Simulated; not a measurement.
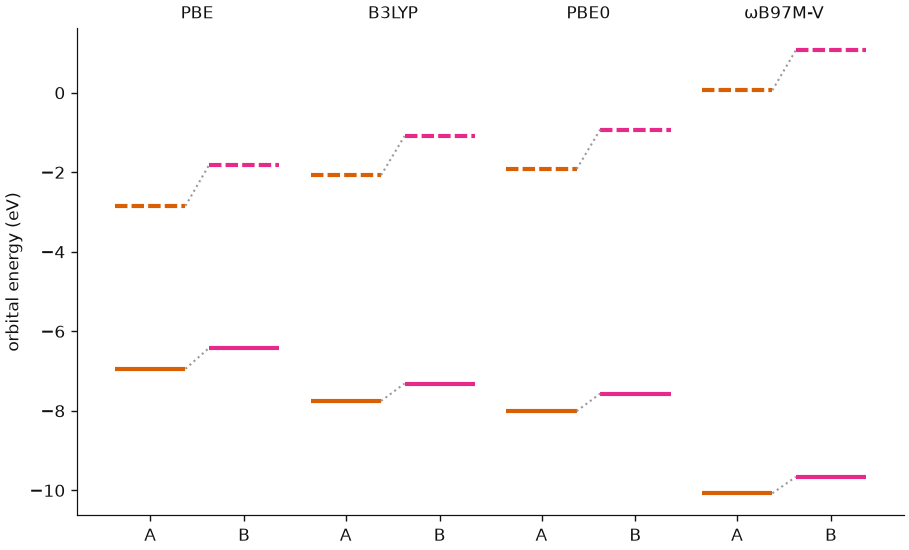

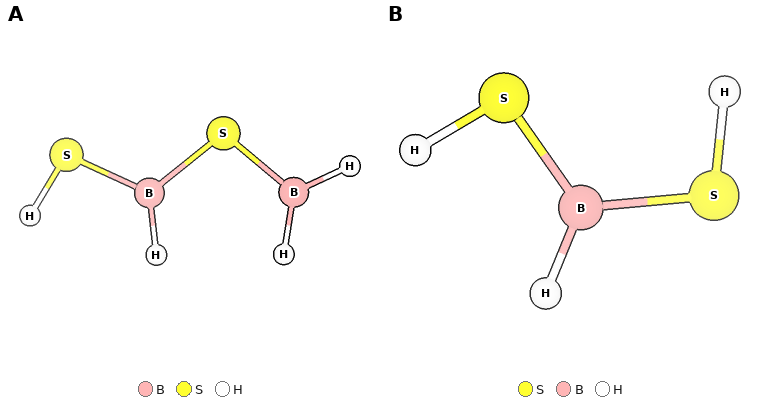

One change: A, B₂H₄S₂ (SMILES BSBS), becomes B, BH₃S₂ (SMILES SBS). BH₂ on S is replaced by H. HOMO (solid) and LUMO (dashed) computed in def2-TZVPP at PBE0-D4/def2-TZVP geometries, both minima by their frequencies, gas phase. Empty levels above zero depend strongly on the basis.

What does the change do to HOMO and LUMO?

PBE: the HOMO rises by 0.52 eV, the LUMO rises by 1.02 eV, and the separation goes from 4.10 to 4.60 eV. B3LYP: the HOMO rises by 0.44 eV, the LUMO rises by 0.99 eV, and the separation goes from 5.68 to 6.23 eV. PBE0: the HOMO rises by 0.44 eV, the LUMO rises by 0.99 eV, and the separation goes from 6.09 to 6.64 eV. ωB97M-V: the HOMO rises by 0.41 eV, the LUMO rises by 1.01 eV, and the separation goes from 10.14 to 10.73 eV.

Do the functionals agree on the effect?

They agree on the direction for both levels; the HOMO shift lies between 0.41 and 0.52 eV and the LUMO shift between 0.99 and 1.02 eV, while the separations themselves differ by up to 6.1 eV between functionals.

Note: one conformer of each flexible molecule.
